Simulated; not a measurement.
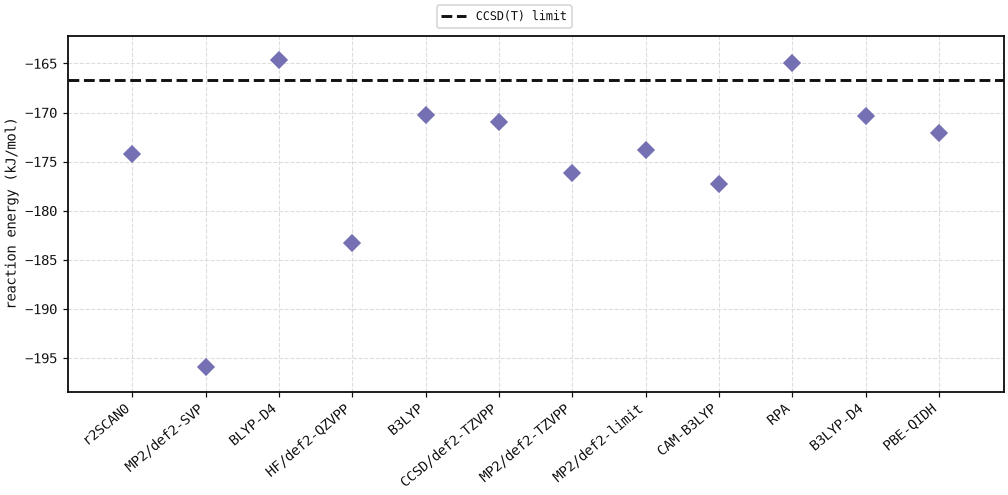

Electronic reaction energy of CH₅AlBF (C[B](F)[AlH2]) + NH₃ (N) → CH₅BFN (CB(N)F) + AlH₃ ([AlH3]) (SMILES in brackets) at several levels (functionals in def2-TZVPP unless a basis is named), isolated molecules at PBE0-D4 triple-zeta geometries, minima by their frequencies, no zero-point or thermal terms. The line is frozen-core CCSD(T) at the basis limit (MP2 extrapolated from triple and quadruple zeta, plus CCSD(T) less MP2 in a smaller set). RPA and PBE-QIDH hold a correlation term that converges slowly with the basis, so part of the distance to the limit is basis error. No dispersion term is added to r2SCAN0, B3LYP, CAM-B3LYP and PBE-QIDH. The distance of MP2/def2-SVP, CCSD/def2-TZVPP and MP2/def2-TZVPP to the limit includes basis error.

> What do zero-point energy and temperature add?

Zero-point change −1.4 kJ/mol; at 298.15 K and 1 bar the CCSD(T) limit plus thermal terms gives an enthalpy of reaction of −172.2 and a free energy of −162.1 kJ/mol (harmonic PBE0-D4 modes, ideal gas).

> Give the values.

```csv
level,kJ/mol,less CCSD(T) limit
r2SCAN0,−174.2,−7.5
MP2/def2-SVP,−195.9,−29.2
BLYP-D4,−164.7,2.1
HF/def2-QZVPP,−183.2,−16.5
B3LYP,−170.2,−3.5
CCSD/def2-TZVPP,−171.0,−4.3
MP2/def2-TZVPP,−176.2,−9.5
MP2/def2-limit,−173.8,−7.1
CAM-B3LYP,−177.2,−10.5
RPA,−164.9,1.8
B3LYP-D4,−170.3,−3.6
PBE-QIDH,−172.1,−5.3
CCSD(T) limit,−166.7,0.0
```
